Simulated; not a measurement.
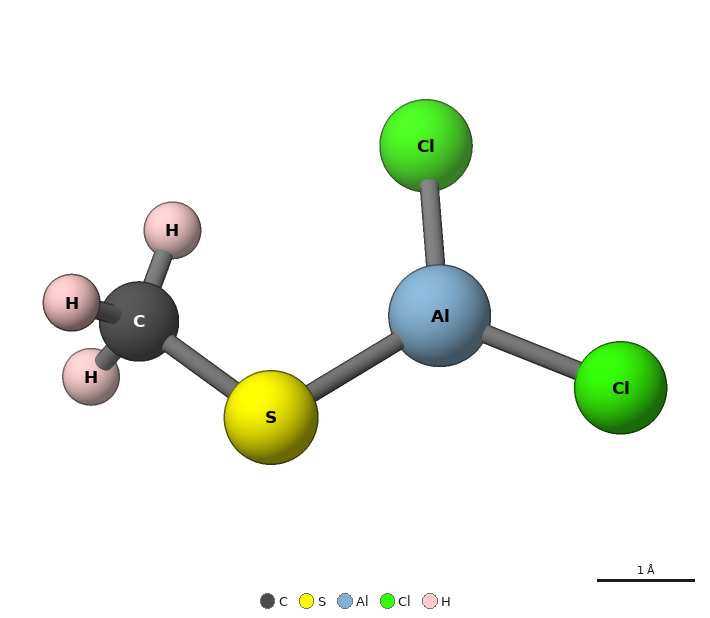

Starting geometry of the run.

Input:

```yaml
crystal:
  periodic: [false, false, false]
  atoms:
    - {symbol: C, position_ang: [0.617127, -0.608979, 1.171711]}
    - {symbol: S, position_ang: [0.532286, -1.050169, -0.596334]}
    - {symbol: Al, position_ang: [-0.623210, 0.549087, -1.446412]}
    - {symbol: Cl, position_ang: [-1.051490, 0.517021, -3.479992]}
    - {symbol: Cl, position_ang: [-1.315123, 2.136708, -0.283079]}
    - {symbol: H, position_ang: [1.660575, -0.665240, 1.477521]}
    - {symbol: H, position_ang: [0.240185, 0.394006, 1.360573]}
    - {symbol: H, position_ang: [0.031749, -1.329634, 1.740113]}
basis:
  gaussian: {orbitals: def2-SVP}
hamiltonian: {xc: {name: revPBE}, dispersion: d3bjatm}
md: {timestep: 1 fs, n_steps: 30, ensemble: nvt_nose_hoover, temperature: 300, initial_velocities: maxwell_boltzmann, seed: 666}
```

Command:

```sh
dft run in.yaml --threads 4 --pin off --events-out ev --progress --plain --max-ram 10444MiB
```

Result (its end):

```
mean field -43545.75479756 eV, -1600.2769724375 hartree, gradient 9.1e-6 eV, S^2 0.000000; 1 other end points of the search recorded, 0 dependent functions left out
the calculation of the forces begins
reference -43545.75484381 eV, -1600.2769741373 hartree; 36, 36 occupied and 65, 65 virtual orbitals, 1120 factors
md step    30: t =    30.00 fs  T =   107.4 K  F+E_penalty+E_count = -43546.28932896 eV  E_kin = 0.083313 eV  conserved = -43546.20905864 eV  (29 SCF iters, 3 dispersion substeps)
Total energy: -43546.28937521 eV, -1600.2966178039 hartree
Atom 0 at     0.595369    -0.608071     1.186880 Å, force    -0.120186    -1.311908     0.617044 eV/Å
Atom 1 at     0.611008    -1.156701    -0.612130 Å, force    -0.168627     0.509418     0.429459 eV/Å
Atom 2 at    -0.606424     0.516568    -1.405240 Å, force    -0.153794     0.277733    -0.195806 eV/Å
Atom 3 at    -1.074154     0.543205    -3.489943 Å, force     0.114441    -0.076368     0.381738 eV/Å
Atom 4 at    -1.365092     2.227494    -0.298824 Å, force     0.372904    -0.733551    -0.245496 eV/Å
Atom 5 at     1.595115    -0.563540     1.670888 Å, force     0.167606    -0.330832    -0.508199 eV/Å
Atom 6 at     0.244844     0.410057     1.203618 Å, force    -0.686846     0.832730     0.345326 eV/Å
Atom 7 at    -0.046865    -1.313143     1.826994 Å, force     0.474502     0.832779    -0.824066 eV/Å
Dipole moment:     0.135171    -0.104482     0.436877 e Å
```

Self-consistency was reached.

Time and hardware: the run behind this (8 atoms in its input) took 69 s on 4 threads of AMD EPYC. The host was shared, and the program was a development build.
